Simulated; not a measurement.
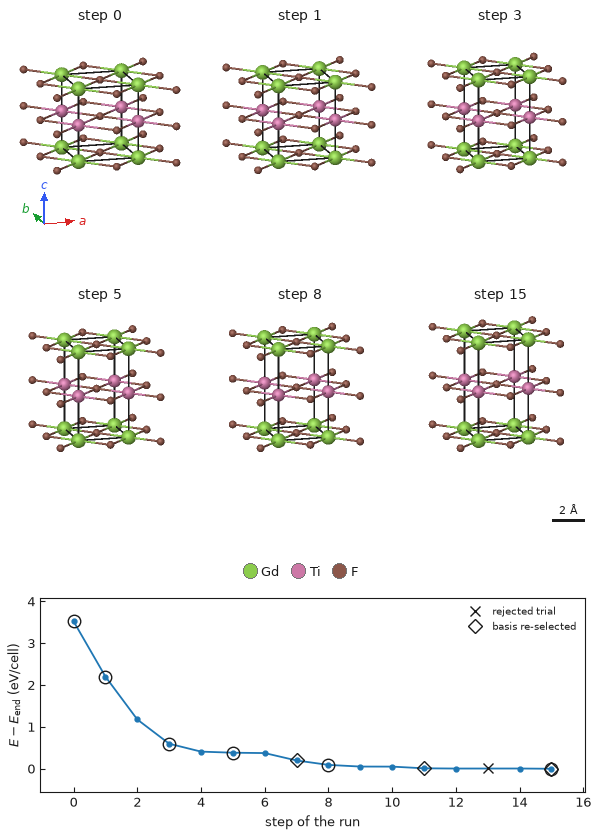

Frames of a relaxation of solid GdTiF₂ (a generated structure, set up in P4/mmm) (coarse preliminary run), marked on the history of the run. A ball-and-stick model of the cell of the calculation, seen slightly off an axis.

The calculation used DFT PBE, scalar-relativistic, plane waves, PAW. Set-up: plane-wave cutoff 420 eV; k-point mesh 4 × 4 × 4; occupations gaussian; smearing width 0.1 eV; collinear spin; cell and atoms relaxed; force threshold 0.04 eV/Å; at most 70 steps.

> What happens along the run?

After 11 accepted moves (15 points after the start) the energy has fallen by 3.523 eV per cell of the calculation. All forces vanish by symmetry, so only the cell relaxes. The pressure goes from −4.59 to 0.05 GPa. The line search rejected the trial step at point 13 of the run, counted from 0. The SCF was repeated 3 times at an unchanged geometry on a basis and grid sized afresh for the cell, which shifted the energy by 0.177 eV per cell of the calculation at most. No atom moves by more than 0.005 Å relative to the cell. The volume changes by −6.3 %, with a = b 3.968 → 3.315 Å (−16.5 %), c 4.792 → 6.435 Å (+34.3 %). Some distances before and after: Gd–Ti 2.396 → 3.218 Å, Gd–Gd 3.968 → 3.315 Å, F–Ti 2.806 → 2.344 Å, F–Gd 2.806 → 2.344 Å. The space group stays P4/mmm (No. 123). The program noted that the starting moments weren't kept. The run may lie on a higher electronic state than the lowest, so the end point isn't shown to be the ground-state structure. Cost: 5.7 min on 1 thread of Intel(R) Xeon(R) Processor @ 2.50GHz (Skylake/Cascade Lake) (shared host), peak memory 0.55 GiB. Energy changes below include the shifts from bases selected anew. From step 0 to 1: volume −5.8 %, energy −1.321 eV per cell of the calculation. From step 1 to 3: volume −12.3 %, energy −1.603 eV per cell of the calculation. From step 3 to 5: volume +3.6 %, energy −0.215 eV per cell of the calculation. From step 5 to 8: volume +1.9 %, energy −0.291 eV per cell of the calculation. From step 8 to 15: volume +7.4 %, energy −92.2 meV per cell of the calculation.

Limits of the set-up: the k-point mesh may be coarse for a cell with partly filled bands.
